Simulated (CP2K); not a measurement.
# CH3NOSi (SMILES O[SiH]1C=N1), step by step, part 2 of 4

CP2K 2026.2.

**3. A structure relaxation at PDG (held atoms (2, 1), held value 1.4929 angstrom, restraint k 0.5 a.u.) (run 2)**

molecule.xyz reads:

```xyz
7

O     -0.732774     1.013552    -1.034721
Si    -0.012640     0.585910     0.201110
C      0.837940    -1.025610     0.305630
N     -0.320500    -1.044530     0.879160
H     -1.487334     0.525472    -1.357461
H      0.309560     1.714790     1.018020
H      1.530960    -1.843960     0.203130
```

gas.inp reads:

```
&GLOBAL
  PROJECT_NAME gas
  RUN_TYPE GEO_OPT
  PRINT_LEVEL LOW
&END GLOBAL
&MOTION
  &GEO_OPT
    OPTIMIZER LBFGS
    MAX_ITER 100
    MAX_FORCE 0.001
    RMS_FORCE 6.7E-04
  &END GEO_OPT
  &CONSTRAINT
    &COLLECTIVE
      COLVAR 1
      INTERMOLECULAR T
      TARGET [angstrom] 1.4929
      &RESTRAINT
        K 0.5
      &END RESTRAINT
    &END COLLECTIVE
  &END CONSTRAINT
  &PRINT
    &TRAJECTORY
      &EACH
        GEO_OPT 1
      &END EACH
    &END TRAJECTORY
    &FORCES ON
      &EACH
        GEO_OPT 1
      &END EACH
    &END FORCES
    &RESTART OFF
    &END RESTART
    &RESTART_HISTORY OFF
    &END RESTART_HISTORY
  &END PRINT
&END MOTION
&FORCE_EVAL
  METHOD QS
  &DFT
    &QS
      METHOD PDG
      EPS_DEFAULT 1.0E-10
      &SE
        &COULOMB
          CUTOFF [angstrom] 50
          RC_RANGE [angstrom] 0
        &END COULOMB
        &EXCHANGE
          CUTOFF [angstrom] 50
          RC_RANGE [angstrom] 0
        &END EXCHANGE
      &END SE
    &END QS
    &POISSON
      PERIODIC NONE
      POISSON_SOLVER ANALYTIC
    &END POISSON
    &SCF
      SCF_GUESS ATOMIC
      EPS_SCF 1.0E-07
      MAX_SCF 100
      &DIAGONALIZATION
        ALGORITHM STANDARD
      &END DIAGONALIZATION
      &MIXING
        METHOD DIRECT_P_MIXING
        ALPHA 0.4
      &END MIXING
    &END SCF
    &PRINT
      &MOMENTS
        PERIODIC F
        REFERENCE COM
        MAX_MOMENT 1
      &END MOMENTS
      &MULLIKEN OFF
      &END MULLIKEN
      &HIRSHFELD OFF
      &END HIRSHFELD
    &END PRINT
  &END DFT
  &SUBSYS
    &CELL
      ABC 19 19.6 18.4
      PERIODIC NONE
    &END CELL
    &TOPOLOGY
      COORD_FILE_NAME molecule.xyz
      COORD_FILE_FORMAT XYZ
      &CENTER_COORDINATES
      &END CENTER_COORDINATES
    &END TOPOLOGY
    &COLVAR
      &DISTANCE
        ATOMS 2 1
      &END DISTANCE
    &END COLVAR
  &END SUBSYS
&END FORCE_EVAL
```

On the command line:

```console
$ OMP_NUM_THREADS=1 cp2k.psmp -i gas.inp > gas.out 2>&1
```

Log:

```text
CP2K| version string:                                       CP2K version 2026.2
 CP2K| Input file name                                                   gas.inp

 GLOBAL| Basis set file name                                           BASIS_SET
 GLOBAL| Potential file name                                           POTENTIAL
 GLOBAL| Coordinate file name                                       molecule.xyz
 GLOBAL| Method name                                                        CP2K
 GLOBAL| Project name                                                        gas
 GLOBAL| Run type                                                        GEO_OPT
 GLOBAL| FFT library                                                       FFTW3
 GLOBAL| Diagonalization library                                       ScaLAPACK
 GLOBAL| Global print level                                                  LOW
 GLOBAL| Total number of message passing processes                             1
 GLOBAL| Number of threads for this process                                    1
 GLOBAL| CPU model name                                                  UNKNOWN

          ----------------------------------------------------------------------
 COLVARS| COLVAR INPUT INDEX:        1
 COLVARS| BOND          >>> ATOMS:                                     2       1
          ----------------------------------------------------------------------
 RESTRAINT| Active restraint on COLLECTIVE section Nr.     1. K [a.u.]= 0.500000

 GENERATE|  Preliminary Number of Bonds generated:                             0
 GENERATE|  Achieved consistency in connectivity generation.

                                   2008 - 2015

 SEMIEMPIRICAL|                             Coulomb Integral cutoff/taper values
 SEMIEMPIRICAL| Cutoff [a.u.]                                             94.486
 SEMIEMPIRICAL| Taper  [a.u.]                                             94.486
 SEMIEMPIRICAL| Range  [a.u.]                                              0.000

 SEMIEMPIRICAL|                            Exchange Integral cutoff/taper values
 SEMIEMPIRICAL| Cutoff [a.u.]                                             94.486
 SEMIEMPIRICAL| Taper  [a.u.]                                             94.486
 SEMIEMPIRICAL| Range  [a.u.]                                              0.000

 TOTAL NUMBERS AND MAXIMUM NUMBERS

  Total number of            - Atomic kinds:                                   5
                             - Atoms:                                          7
                             - Shell sets:                                    11
                             - Shells:                                        11
                             - Primitive Cartesian functions:                 66
                             - Cartesian basis functions:                     19
                             - Spherical basis functions:                     19

  Maximum angular momentum of the orbital basis functions:                     1

 SCF PARAMETERS         Density guess:                                    ATOMIC
                        --------------------------------------------------------
                        max_scf:                                             100
                        max_scf_history:                                       0
                        max_diis:                                              4
                        --------------------------------------------------------
                        eps_scf:                                        1.00E-07
                        eps_scf_history:                                0.00E+00
                        eps_diis:                                       1.00E-01
                        eps_eigval:                                     1.00E-05
                        --------------------------------------------------------
                        level_shift [a.u.]:                             0.000000
                        --------------------------------------------------------
                        Mixing method:                           DIRECT_P_MIXING
                        --------------------------------------------------------
                        No outer SCF

 *******************************************************************************
 ***                     STARTING GEOMETRY OPTIMIZATION                      ***
 ***                                 L-BFGS                                  ***
 *******************************************************************************

 L-BFGS| RUNNING THE L-BFGS-B CODE
 L-BFGS| Machine precision = 2.220D-16

 L-BFGS| N =           21    M =            5
 L-BFGS| This problem is unconstrained.

 L-BFGS| At X0         0 variables are exactly at the bounds

 --------------------------
 OPTIMIZATION STEP:      1
 --------------------------

 Extrapolation method: initial_guess

 Number of electrons:                                                         22
 Number of occupied orbitals:                                                 11
 Number of molecular orbitals:                                                11

 Number of orbital functions:                                                 19
 Number of independent orbital functions:                                     19

 SCF WAVEFUNCTION OPTIMIZATION

[... 23 lines left out ...]
  *** SCF run converged in    20 steps ***
[... 69 lines left out ...]
 SE_DIPOLE| Moment [Debye]         -2.04832890       0.93939477      -2.45687160
[... 74 lines left out ...]
 OPT| Convergence limit for RMS step size                           0.0015000000
[... 68 lines left out ...]
 SE_DIPOLE| Derivative [a.u.]       0.00000000       0.00000000       0.00000000
[... 82 lines left out ...]
  Heat of formation [kcal/mol]:                               -10.22877409407451
[... 32 lines left out ...]
 OPT| RMS gradient is converged                                               NO
[... 79 lines left out ...]
 OPT| RMS step size is converged                                              NO
[... 68 lines left out ...]
 OPT| Total energy [hartree]                                      -25.6166341269
[... 69 lines left out ...]
 SE_DIPOLE| Dipole type                                             non-periodic
[... 49 lines left out ...]
  Step     Update method      Time    Convergence         Total energy    Change
[... 59 lines left out ...]
 OPT| Convergence limit for maximum gradient                        0.0010000000
[... 75 lines left out ...]
 OPT| Convergence limit for maximum step size                       0.0030000000
[... 64 lines left out ...]
 SE_DIPOLE| Moment [a.u.]          -0.14627739      -0.43888095       0.41477284
[... 67 lines left out ...]
  *** SCF run converged in    16 steps ***
[... 38 lines left out ...]
 OPT| Maximum gradient is converged                                           NO
[... 71 lines left out ...]
 OPT| Maximum step size is converged                                          NO
[... 62 lines left out ...]
 SE_DIPOLE| Moment [Debye]         -0.34050238      -1.08583680       1.12634198
[... 71 lines left out ...]
  Total energy [eV]:                                         -697.13972622692927
[... 34 lines left out ...]
 OPT| Convergence limit for RMS gradient                            0.0006700000
[... 71 lines left out ...]
 OPT| Convergence limit for RMS step size                           0.0015000000
[... 61 lines left out ...]
 SE_DIPOLE| Derivative [a.u.]       0.00000000       0.00000000       0.00000000
[... 77 lines left out ...]
  Total energy [eV]:                                         -697.14065017244718
[... 34 lines left out ...]
 OPT| Convergence limit for RMS gradient                            0.0006700000
[... 72 lines left out ...]
 OPT| Convergence limit for RMS step size                           0.0015000000
[... 63 lines left out ...]
 SE_DIPOLE| Derivative [a.u.]       0.00000000       0.00000000       0.00000000
[... 75 lines left out ...]
  Heat of formation [kcal/mol]:                               -12.44340601459036
[... 32 lines left out ...]
 OPT| RMS gradient is converged                                               NO
[... 74 lines left out ...]
 OPT| RMS step size is converged                                              NO
[... 69 lines left out ...]
 OPT| Total energy [hartree]                                      -25.6186632060
[... 70 lines left out ...]
 SE_DIPOLE| Dipole type                                             non-periodic
[... 49 lines left out ...]
  Step     Update method      Time    Convergence         Total energy    Change
[... 59 lines left out ...]
 OPT| Convergence limit for maximum gradient                        0.0010000000
[... 72 lines left out ...]
 OPT| Convergence limit for maximum step size                       0.0030000000
[... 65 lines left out ...]
 SE_DIPOLE| Moment [a.u.]          -0.27064867      -0.40941726       0.55865242
[... 68 lines left out ...]
  *** SCF run converged in    17 steps ***
[... 38 lines left out ...]
 OPT| Maximum gradient is converged                                          YES
[... 70 lines left out ...]
 OPT| Maximum step size is converged                                          NO
[... 62 lines left out ...]
 SE_DIPOLE| Moment [Debye]         -0.65453044      -1.03775331       1.41774183
[... 74 lines left out ...]
  Total energy [eV]:                                         -697.15047647481936
[... 34 lines left out ...]
 OPT| Convergence limit for RMS gradient                            0.0006700000
[... 72 lines left out ...]
 OPT| Convergence limit for RMS step size                           0.0015000000
[... 60 lines left out ...]
 SE_DIPOLE| Derivative [a.u.]       0.00000000       0.00000000       0.00000000
[... 1 line left out ...]
 ENERGY| Total FORCE_EVAL ( QS ) energy [hartree]            -25.618760831815123

 L-BFGS| At iterate   33    f= -2.56188D+01    |proj g|=  4.70103D-04

 OPT| **************************************************************************
 OPT| Step number                                                             33
 OPT| Optimization method                                                  LBFGS
 OPT| Total energy [hartree]                                      -25.6187608318
 OPT| Effective energy change [hartree]                            -0.0000012896
 OPT| Decrease in energy                                                     YES
 OPT| Used time [s]                                                        0.032
 OPT|
 OPT| Maximum step size                                             0.0010514711
 OPT| Convergence limit for maximum step size                       0.0030000000
 OPT| Maximum step size is converged                                         YES
 OPT|
 OPT| RMS step size                                                 0.0005306353
 OPT| Convergence limit for RMS step size                           0.0015000000
 OPT| RMS step size is converged                                             YES
 OPT|
 OPT| Maximum gradient                                              0.0004701027
 OPT| Convergence limit for maximum gradient                        0.0010000000
 OPT| Maximum gradient is converged                                          YES
 OPT|
 OPT| RMS gradient                                                  0.0002598344
 OPT| Convergence limit for RMS gradient                            0.0006700000
 OPT| RMS gradient is converged                                              YES
 OPT| **************************************************************************
 OPT| Estimated peak process memory after this step [MiB]                    139

 *******************************************************************************
 ***                    GEOMETRY OPTIMIZATION COMPLETED                      ***
 *******************************************************************************

 write_final_structure: Optimization converged, writing XYZ file gladly:
  gas-FINAL-1_33.xyz

 write_final_structure: Optimization converged, writing CIF file gladly:
  gas-FINAL-1_33.cif

 write_final_structure: Done!

                    Reevaluating energy at the minimum

 Extrapolation method: ASPC

 Number of electrons:                                                         22
 Number of occupied orbitals:                                                 11
 Number of molecular orbitals:                                                11

 Number of orbital functions:                                                 19
 Number of independent orbital functions:                                     19

 SCF WAVEFUNCTION OPTIMIZATION

  Step     Update method      Time    Convergence         Total energy    Change
  ------------------------------------------------------------------------------
     1 P_Mix/Diag. 0.40E+00    0.0     0.00103726       -25.6198482231 -2.56E+01
     2 P_Mix/Diag. 0.40E+00    0.0     0.00082584       -25.6198495285 -1.31E-06
     3 DIIS/Diag.  0.12E-03    0.0     0.00144359       -25.6198505859 -1.06E-06
     4 DIIS/Diag.  0.54E-04    0.0     0.00014362       -25.6198534950 -2.91E-06
     5 DIIS/Diag.  0.88E-04    0.0     0.00009449       -25.6198534239  7.11E-08
     6 DIIS/Diag.  0.66E-04    0.0     0.00028604       -25.6198534751 -5.12E-08
     7 DIIS/Diag.  0.15E-05    0.0     0.00001255       -25.6198535439 -6.88E-08
     8 DIIS/Diag.  0.66E-06    0.0     0.00000492       -25.6198535440 -8.67E-11
     9 DIIS/Diag.  0.30E-06    0.0     0.00000095       -25.6198535440 -1.41E-11
    10 DIIS/Diag.  0.22E-06    0.0     0.00000032       -25.6198535440 -1.29E-12
    11 DIIS/Diag.  0.18E-06    0.0     0.00000094       -25.6198535440 -5.08E-13
    12 DIIS/Diag.  0.88E-07    0.0     0.00000077       -25.6198535440 -7.21E-13
    13 DIIS/Diag.  0.14E-06    0.0     0.00000025       -25.6198535440  2.84E-13
    14 DIIS/Diag.  0.11E-06    0.0     0.00000015       -25.6198535440 -2.31E-13
    15 DIIS/Diag.  0.89E-07    0.0     0.00000012       -25.6198535440 -1.42E-13
    16 DIIS/Diag.  0.73E-07    0.0     0.00000004       -25.6198535440 -6.75E-14

  *** SCF run converged in    16 steps ***

  Core-core repulsion energy [eV]:                           1134.77238890565309
  Core Hamiltonian energy [eV]:                             -1122.96225378205577
  Two-electron integral energy [eV]:                        -1417.92360851756212
  Electronic energy [eV]:                                   -1831.92405804083683

  Total energy [eV]:                                         -697.15166913518385

  Atomic reference energy [eV]:                               696.60557208324428
  Heat of formation [kcal/mol]:                               -12.59329818487594

 SE_DIPOLE| Dipole type                                             non-periodic
 SE_DIPOLE| Moment [a.u.]          -0.25229312      -0.40753574       0.55098551
 SE_DIPOLE| Moment [Debye]         -0.64126508      -1.03585242       1.40046534
 SE_DIPOLE| Derivative [a.u.]       0.00000000       0.00000000       0.00000000

 ENERGY| Total FORCE_EVAL ( QS ) energy [hartree]            -25.618760831815031

 MEMORY| Estimated peak process memory [MiB]                                 139

 -------------------------------------------------------------------------------
 -                                                                             -
 -                                T I M I N G                                  -
 -                                                                             -
 -------------------------------------------------------------------------------
 SUBROUTINE                       CALLS  ASD         SELF TIME        TOTAL TIME
                                MAXIMUM       AVERAGE  MAXIMUM  AVERAGE  MAXIMUM
 CP2K                                 1  1.0    0.004    0.004    1.312    1.312
 cp_geo_opt                           1  2.0    0.000    0.000    1.298    1.298
 geoopt_lbfgs                         1  3.0    0.001    0.001    1.298    1.298
 cp_eval_at                          36  5.0    0.007    0.007    1.278    1.278
 cp_opt_gopt_step                    33  4.0    0.007    0.007    1.265    1.265
 qs_forces                           35  6.0    0.004    0.004    1.240    1.240
 qs_energies                         36  6.9    0.002    0.002    1.204    1.204
 scf_env_do_scf                      36  7.9    0.002    0.002    1.102    1.102
 scf_env_do_scf_inner_loop          620  8.9    0.049    0.049    1.100    1.100
 qs_scf_new_mos                     620  9.9    0.009    0.009    0.721    0.721
 calculate_dm_sparse                655 10.9    0.003    0.003    0.436    0.436
 cp_dbcsr_plus_fm_fm_t              655 11.9    0.008    0.008    0.433    0.433
 dbcsr_multiply_generic             655 12.9    0.029    0.029    0.345    0.345
 rebuild_ks_matrix                  655 10.8    0.002    0.002    0.263    0.263
 build_se_fock_matrix               655 11.8    0.010    0.010    0.261    0.261
 -------------------------------------------------------------------------------

 -------------------------------------------------------------------------------
```

Run time: 1.7 s. Hardware: 1 thread of Arm Neoverse N1, shared host; peak memory 0.14 GiB.

Step by step:

```csv
step,energy from the first frame kept (eV)
1,0.0000
3,-0.0440
5,-0.0857
7,-0.1082
9,-0.1187
11,-0.1272
13,-0.1293
15,-0.1311
17,-0.1334
19,-0.1368
21,-0.1389
23,-0.1409
25,-0.1421
27,-0.1427
29,-0.1432
31,-0.1434
33,-0.1436
34,-0.1436
```

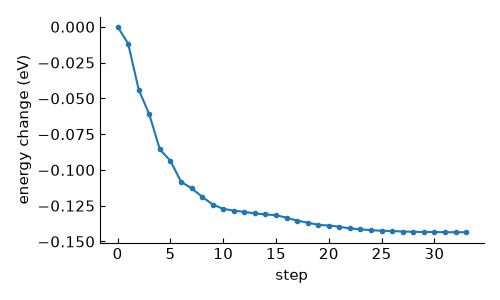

Energy along the run.

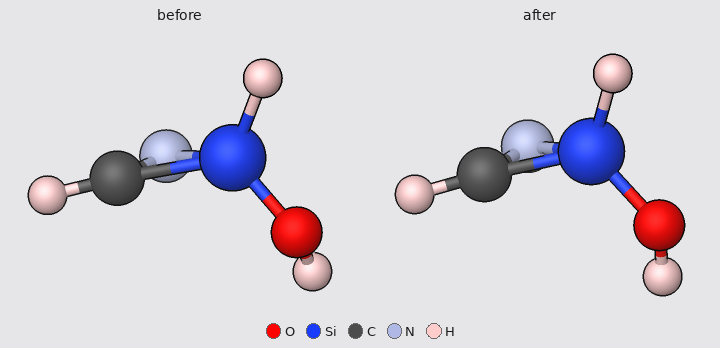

Before and after, at one scale.

After the run. Bond lengths: O1–Si2 1.518 Å, Si2–C3 1.700 Å, Si2–N4 1.742 Å, C3–N4 1.286 Å, O1–H5 0.954 Å, Si2–H6 1.412 Å, C3–H7 1.091 Å. Some angles: O1–Si2–C3 121.1°, O1–Si2–N4 120.2°, C3–Si2–N4 43.9°, Si2–C3–N4 69.8°, Si2–N4–C3 66.4°, O1–Si2–H6 113.1°, C3–Si2–H6 120.8°, N4–Si2–H6 120.8°, Si2–O1–H5 123.7°, Si2–C3–H7 161.9°.

Run 3 isn't shown in full; the table further down has it.

(Continued in part 3 of 4.)
